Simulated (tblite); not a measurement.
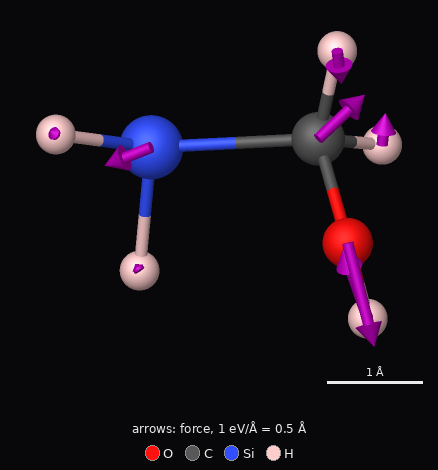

Starting geometry of CH5OSi (multiplicity 2) with the computed forces as purple arrows. A ball-and-stick model, seen at a tilt.

Level of theory: GFN2-xTB geometry optimisation, gas phase in tblite. 

**Is this structure relaxed? If not, where do the atoms go?**

It isn't relaxed: the largest force vector, on the O atom, is 2.27 eV/Å. The final displacements follow the starting forces only in part (cosine between the two patterns 0.39). The energy falls by 17.9 kJ/mol in 38 geometry steps. The largest move after the best rigid fit is that of an H atom, 0.20 Å. Largest moves by element: H 0.20 Å, O 0.09 Å, Si 0.06 Å, C 0.06 Å. Some distances before and after: H–O 1.014 → 0.962 Å, C–Si 1.859 → 1.908 Å, C–O 1.399 → 1.428 Å, C–H 1.118 → 1.091 Å. Bond angles that change, for instance: Si–C–H 108.6° → 113.1°, C–Si–H 105.7° → 109.9°, H–C–H 111.1° → 107.2°. Among other motions, groups turn about C–O by about 20°. Cost: 0.05 s on 1 thread of AMD EPYC 9R45 96-Core Processor (shared host).
